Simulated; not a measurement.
# Calculations on AlSiH$_{5}$OCl$_{2}$

Part 1: Relaxation

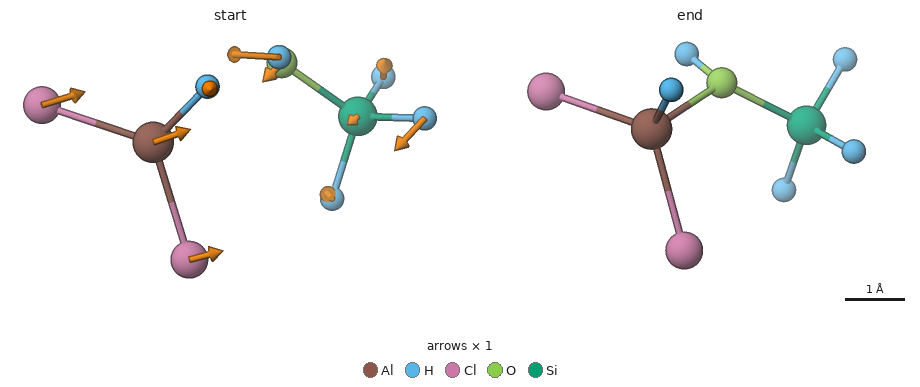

The structure of AlSiH5OCl2 before (left) and after (right) a relaxation, at one scale. The orange arrows give the displacements, at their true length.

Style: ball-and-stick. Shown at a tilt.

The run was meant to prepare an end point of a later path (reaction) calculation, from a guessed geometry; whether the relaxed structure still is that end point isn't judged here.

All numbers below come from RKS BLYP-D4/def2-SVP. Set-up: no spin polarisation; force threshold 0.03 eV/Å; at most 50 steps.

Question: Describe what moved and what it gained.

Answer: An H atom moves most after the best rigid fit: 1.66 Å. By element the largest moves are H 1.66 Å, Cl 0.83 Å, Al 0.70 Å, O 0.52 Å, Si 0.28 Å. Among the contacts that change: Al–O 2.963 → 1.975 Å, Al–Si 4.089 → 3.349 Å, Al–Cl 2.108 → 2.166 Å, O–Si 1.703 → 1.759 Å. New bonds form, among them: Al–O (2.96 → 1.97 Å). Among the angles between lasting bonds that change: O–Si–H 110.2° → 104.7°, H–Si–H 109.4° → 114.0°, Cl–Al–Cl 119.8° → 115.7°. Among other motions, groups turn about O–Si by about 165°. The energy falls by 22.6 kcal/mol in 30 accepted moves (33 points after the start). The largest force component goes from 0.8 to 0.025 eV/Å. The line search rejected the trial steps at points 17, 18, 21 of the run, counted from 0. The forces were under the threshold at step 19 (counted from 0), but the run went on from there. The run took 51 s on 4 threads of Arm Neoverse V2 (shared host), peak memory 0.17 GiB.

Part 2: Relaxation

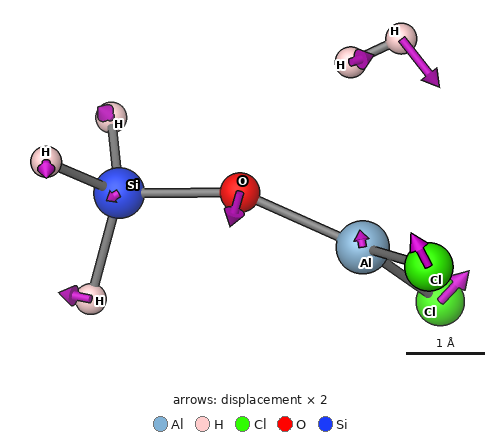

A relaxation of AlSiH5OCl2. The starting structure is drawn; purple arrows show the displacements, 2 times their true length. The two geometries are superimposed by the best rigid fit.

A ball-and-stick model, seen at a tilt.

The run was meant to prepare an end point of a later path (reaction) calculation, from a guessed geometry; whether the relaxed structure still is that end point isn't judged here.

These are results of RKS BLYP-D4/def2-SVP, not measurements.

Input
```yaml
crystal:
  periodic: [false, false, false]
  atoms:
    - { symbol: Al, position_ang: [0.049043, -0.298207, -0.506962] }
    - { symbol: H, position_ang: [0.062342, -0.126043, 2.243247] }
    - { symbol: Cl, position_ang: [1.951456, 0.54907, -0.765706] }
    - { symbol: Cl, position_ang: [-1.670651, 0.814864, -0.984742] }
    - { symbol: O, position_ang: [-0.09826, -1.960575, 0.015101] }
    - { symbol: Si, position_ang: [-0.746897, -3.50352, -0.142947] }
    - { symbol: H, position_ang: [0.341926, -4.511069, 0.081845] }
    - { symbol: H, position_ang: [-1.828451, -3.702758, 0.880162] }
    - { symbol: H, position_ang: [-1.326137, -3.693954, -1.520548] }
    - { symbol: H, position_ang: [-0.006071, -0.739108, 1.86205] }
basis:
  gaussian: { orbitals: def2-SVP }
hamiltonian:
  xc: blyp
  dispersion: d4
relax:
  f_tol: 0.03
  max_steps: 50
```

Run as
```bash
dft run input.yaml --threads 4 --pin off --max-ram 5120MiB --backend cpu --events-out ev --progress --plain --runs-dir out
```

Question: Atoms of which element are displaced furthest, and by how much?

Answer: Hydrogen: up to 0.41 Å, against 0.30 Å for chlorine.

Question: Describe the change and its energy.

Answer: After 9 accepted moves (10 points after the start) the energy has fallen by 13.3 kJ/mol. Largest force component: 1.5 eV/Å at the start, 0.024 eV/Å at the end. The line search rejected the trial step at point 9 of the run, counted from 0. The atom that moves furthest after the best rigid fit is H2 (0.41 Å). By element the largest moves are H 0.41 Å, Cl 0.30 Å, O 0.27 Å, Al 0.12 Å, Si 0.10 Å. Some distances before and after: Al1–H10 2.410 → 2.347 Å, Al1–O5 1.749 → 1.697 Å, H2–H10 0.725 → 0.770 Å, O5–Si6 1.681 → 1.668 Å. Among the angles between lasting bonds that change: Al1–O5–Si6 151.3° → 169.8°.

Limits of the set-up: the start holds two separate molecules, 2.2 Å apart at their closest, whose relative position is a soft coordinate.

Part 3: Path

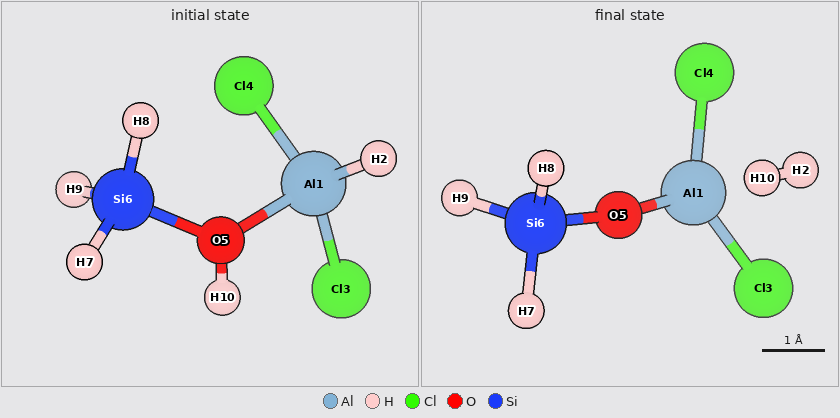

The two relaxed end points of a path for AlSiH$_{5}$OCl$_{2}$. Style: ball-and-stick. Shown at a tilt.

Level of theory: RKS BLYP-D4/def2-SVP.

Run with 9 movable images; climbing image; force threshold 0.05 eV/Å; iteration limit 60.

Start:
```xyz
10

Al   -0.1709    0.0039    0.3072
H    -0.5705    0.5676    1.7264
Cl    1.8087    0.4478   -0.4508
Cl   -1.7292   -0.1526   -1.1788
O     0.2158   -1.9234    0.4976
Si   -0.8225   -3.2710    0.0518
H    -0.1644   -4.4671    0.6632
H    -2.1303   -2.9652    0.6858
H    -0.8833   -3.3986   -1.4316
H     1.1749   -2.0129    0.2909
```

End:
```xyz
10

Al    0.1287   -0.3973   -0.4833
H    -0.0637    0.3274    1.7931
Cl    2.1228    0.2745   -0.5246
Cl   -1.3922    0.9058   -1.1355
O    -0.2146   -2.0299   -0.1738
Si   -0.7708   -3.5987   -0.0648
H     0.3574   -4.5149    0.3074
H    -1.8348   -3.6852    0.9913
H    -1.3464   -4.0360   -1.3797
H    -0.2581   -0.4171    1.8314
```

> Predict the minimum-energy path and its barrier.

The energy climbs by 16.1 kcal/mol to image 6 and then falls by 21.3 kcal/mol, so the end point sits at −5.1 kcal/mol. Breaking: Al1–H2 (1.58 → 1.74 at the top → 2.40 Å), O5–H10 (0.99 → 1.22 at the top → 2.57 Å). Forming: H2–H10 (3.43 → 1.11 at the top → 0.77 Å). The band is converged.

Energies of the converged images:

```csv
image,path (Å),E (kcal/mol)
0,0.00,0.0
1,0.63,0.3
2,1.26,0.7
3,1.90,1.0
4,2.53,2.5
5,3.16,6.3
6,3.79,16.1
7,4.41,0.5
8,5.04,-4.7
9,5.66,-5.0
10,6.28,-5.1
```

The geometry at the top of the path:

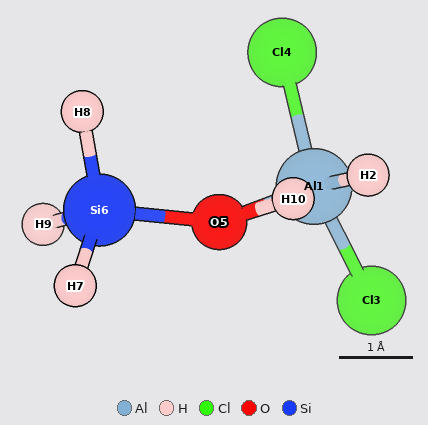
